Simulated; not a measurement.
## 1T-HfTe2 bilayer, AA: dipole of the cell against applied field, fitted and tested on a withheld row

System: 1T-HfTe2 bilayer, AA, 4 Te and 2 Hf in the cell. Cell as run: a = 3.909, b = 3.909, c = 28.243 Å, angles 90.0, 90.0, 120.0°, 6 atoms. From the study “1T-HfTe2 bilayer (AA) in a perpendicular field”.

Method: plane-wave DFT, PBE-D4, built-in PAW; response to a field along the normal, atoms held. The program's warnings: xc potential rough in thin density. There is no gap over 0.03 eV, with or without the field. The main runs have no spin polarisation; a magnetic state could lie lower and would change these results. The field series itself is without spin-orbit coupling.

The table, with one value held back:

| applied field (V/Å) | dipole of the cell (e·Å) |
| --- | --- |
| -0.05 | -0.0464 |
| 0 | 0.0000 |
| 0.05 | ? |
| 0.1 | 0.0928 |
| 0.2 | 0.1856 |
| 0.3 | 0.2785 |

Q: What dipole of the cell should the row at applied field = 0.05 V/Å hold? Fit a suitable law to the other rows.

**Law.** In a weak field the induced dipole is proportional to the field, so the points should lie on a straight line whose intercept is the permanent dipole. In symbols, p = c0 + c1 F, with dipole of the cell in e·Å.

**Fit.** Least squares on 5 rows: the means are 0.11 for F and 0.1021 for the value; the sums about the means are Sxx = 0.082 and Sxy = 0.076115. So c1 = Sxy/Sxx = 0.928232 and c0 = 0.1021 − c1 × 0.11 = -5.4878e-6.

| applied field (V/Å) | computed | fit | computed − fit |
| --- | --- | --- | --- |
| -0.05 | -0.0464 | -0.04642 | 0.00002 |
| 0 | 0.0000 | -0.00001 | 0.00001 |
| 0.1 | 0.0928 | 0.09282 | -0.00002 |
| 0.2 | 0.1856 | 0.18564 | -0.00004 |
| 0.3 | 0.2785 | 0.27846 | 0.00004 |

The slope, 0.928 e Å²/V, is the response of the cell; times 14.40 eV Å it is a polarisability volume α of 13.4 Å³. Over the cell's area of 13.24 Å², 4πα/A = 12.7 Å, which in a slab model is d (1 − 1/ε).

**Prediction.** At applied field = 0.05 V/Å the law predicts 0.04641 e·Å. The computed value is 0.0464 e·Å, within one unit of its last digit of the prediction. The row lies between fitted rows, so this is an interpolation. The miss is of the size of the rounding of the printed values.

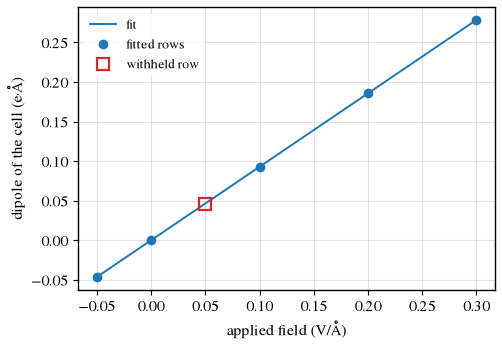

The rows, the fitted law and the withheld row.

Wall times in the study that this comes from, which may hold more runs than are used here (PBE-D4, HfTe2, 6 atoms, k-mesh 12×12×1, cutoff 420 eV), all on 4 threads of Intel Xeon Platinum 8559C (Emerald Rapids), shared host:

| run | runs | wall time |
| --- | --- | --- |
| SCF, bands and DOS | 2 | 26 to 27 s each |
| SCF and bands | 4 | 16 s each |

[Hosts, paths, dates, database ids (printed as entryN), source tags and the programs' standing remarks are cut or masked in the printed files.]

[Maps of the electrostatic potential energy from the program leave out the sawtooth potential of an applied field or a dipole correction, so their vacuum need not be flat; planar profiles and work functions include it.]
